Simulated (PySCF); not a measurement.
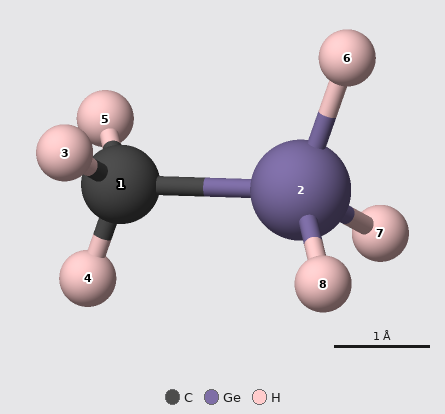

The structure as given in the input (ball-and-stick view, seen at a tilt; atoms are numbered from 1 in the order of the input). Sticks mark near contacts. Bond lengths as drawn: C–Ge 1.95 Å, C–H 1.09 Å and Ge–H 1.54 Å.

# Core-level calculation of CH$_{6}$Ge

- system: CH$_{6}$Ge, SMILES [CH3][GeH3]
- method: delta-SCF UKS B3LYP, pcX-2 on the ionised atom (unc-x2c-TZVPall on a metal), pcseg-1 elsewhere, spin-free X2C (PySCF 2.14.0)

Figures and captions count atoms from 1; the log counts them from 0 in places.

## Input
```
{"job": {"kind": "xps", "xc": "B3LYP", "metal_2p": true}, "charge": 0, "multiplicity": 1}
C     -1.624799    -0.188906     0.023115
Ge     0.314437     0.036699    -0.004496
H     -2.077326     0.514921     0.722412
H     -1.883325    -1.202258     0.332047
H     -2.040295    -0.010253    -0.969167
H      0.682534     1.470454    -0.426600
H      0.955752    -0.945460    -1.001185
H      0.906332    -0.228408     1.391454
```

The first line tells a small driver script what to run in PySCF; the rest is the geometry in Å.

Hardware: 4 threads of Arm Neoverse V2, 24 GiB of memory available, shared host.

## What the program printed
```
ground state, core basis on atom 0 (C), 102 functions
  cycle   1  E = -2135.75323970  |g| = 3.38e-01
  cycle   2  E = -2135.73208212  |g| = 4.33e-01
  cycle   3  E = -2135.78179754  |g| = 2.34e-02
  cycle   4  E = -2135.78196635  |g| = 6.84e-03
  cycle   5  E = -2135.78198229  |g| = 1.32e-03
  cycle   6  E = -2135.78198274  |g| = 1.51e-04
  E(ground) = -2135.78554053 Eh
hole in C 1s of atom 0
  cycle   1  E = -2124.54605359  |g| = 1.51e+00
  cycle   2  E = -2124.09163737  |g| = 1.69e+00
  cycle   3  E = -2125.08421759  |g| = 2.41e-01
  cycle   4  E = -2125.10763207  |g| = 3.23e-02
  cycle   5  E = -2125.10812784  |g| = 4.49e-03
  cycle   6  E = -2125.10814404  |g| = 1.65e-03
  cycle   7  E = -2125.10814718  |g| = 7.25e-04
  cycle   8  E = -2125.10814684  |g| = 1.99e-04
  E(ion) = -2125.11173925 Eh   <S^2> = 0.7601   hole on atom = 1.000   binding energy = 290.449 eV
```

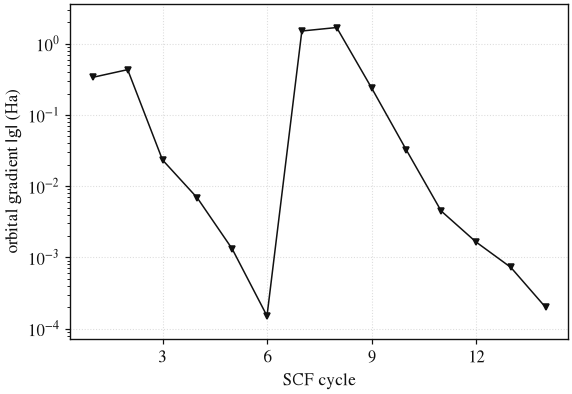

Convergence of the self-consistent field: orbital gradient |g| against the SCF cycle. All cycles printed in the log are drawn one after another.

## Results in brief

- outcome: converged
- wall time: 1.7 s (CPU time 2.3 s)
- peak memory: 0.48 GiB
